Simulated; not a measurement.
# Layer-resolved density of states of 1T-SnF₂ monolayer

The density of states of 1T-SnF₂ monolayer, projected onto the atoms of each layer (RPBE-D3(BJ), 18 × 18 k-points in the plane). Symbols along the top name the layers, the dashed line is the valence edge. The brightest or darkest 1 % of values share one colour.

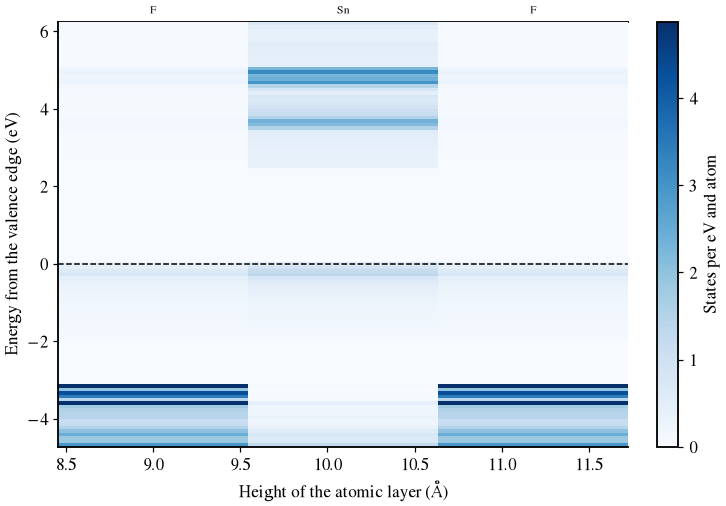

On this mesh of k-points the gap is 2.41 eV, and no layer has states in it. In the top 1 eV of the valence band the Sn layer at 10.1 Å has the most states per atom (0.66 per eV), in the lowest 1 eV of the conduction band the Sn layer at 10.1 Å (0.38). Spin–orbit coupling is left out. Whether such a sheet can be made isn't tested here.

Unless a measurement is named, the values are calculated.

Measured cost: 57 s on 2 threads of Arm Neoverse N1, shared host (SCF, bands and DOS, RPBE-D3(BJ), SnF2, 3 atoms, k-mesh 18×18×1, cutoff 420 eV).
